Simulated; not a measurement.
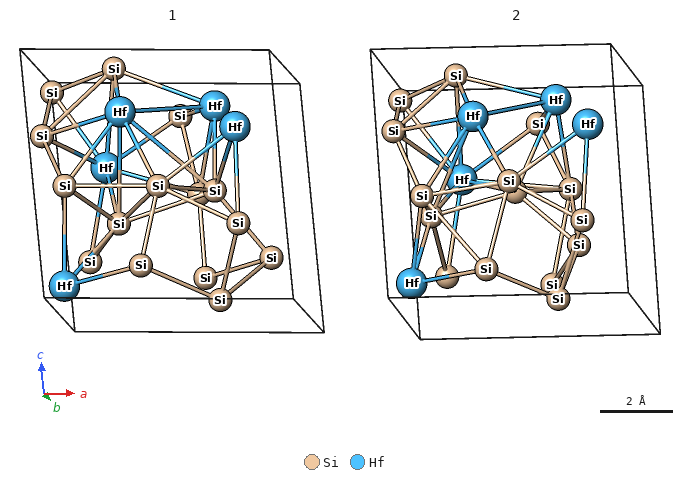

Two geometries of an amorphous cell of composition HfSi₃ (coarse preliminary run), drawn at one scale. One is the start of a relaxation, the other its converged end. The picture is a ball-and-stick view of the cell of the calculation (origin shifted), seen from a free direction.

The calculation used an electronic-structure code, DFT PBE, scalar-relativistic, plane waves, PAW. Settings: plane-wave cutoff 420 eV; k-point mesh 2 × 2 × 2; occupations gaussian; smearing width 0.1 eV; mesh shifted by (0.5, 0.5, 0.5); no spin polarisation; cell and atoms relaxed; force threshold 0.04 eV/Å; at most 70 steps.

Question: Which one is relaxed?

Answer: Structure 1 is the relaxed one. Case: the quenched liquid. The atom that moves furthest relative to the cell is a Si atom (1.28 Å along [3 −1 0]). By element the largest moves are Si 1.28 Å, Hf 0.34 Å. The drawn cell changes at constant volume: a 6.784 → 7.041 Å (+3.8 %), b 7.082 → 6.808 Å (−3.9 %), c 7.052 → 7.111 Å (+0.8 %), α 90.9° → 87.9°, β 94.1° → 97.2°. Among the contacts that change: Hf–Si 2.941 → 4.238 Å, Si–Si 3.796 → 2.607 Å, Si–Si 4.188 → 3.038 Å, Si–Si 3.877 → 2.869 Å. New near contacts form: Hf–Si (3.85 → 2.87 Å). Bond angles that change, for instance: Si–Si–Hf 63.1° → 108.2°, Si–Si–Hf 163.0° → 124.6°, Si–Si–Si 83.2° → 121.0°. After 15 accepted moves (19 points after the start) the energy has fallen by 2.314 eV per cell of the calculation. Largest force component: 1.7 eV/Å at the start, 0.02 eV/Å at the end. The pressure goes from 3.16 to −0.02 GPa. The line search rejected the trial steps at points 6, 13, 17 of the run, counted from 0. At 1 point the geometry stayed and the basis and grid were re-selected for the new cell (energy shift of 2.4 meV per cell of the calculation at most each time).

Limits of the set-up: the periodic images lie only 6.8 Å apart, so the values are limited by the cell's size.

Timing: the PBE cell relaxation behind this (20 atoms in its input) took 2.6 min of wall time on 2 threads of AMD EPYC 9R14 (Zen 4), with a peak memory of 0.81 GiB. The command was `dft run input.yaml --threads 2 --pin off --max-ram 5120MiB --backend cpu --events-out ev --progress --plain --runs-dir out`. The host was shared, so the time is rough. The program was a development build.
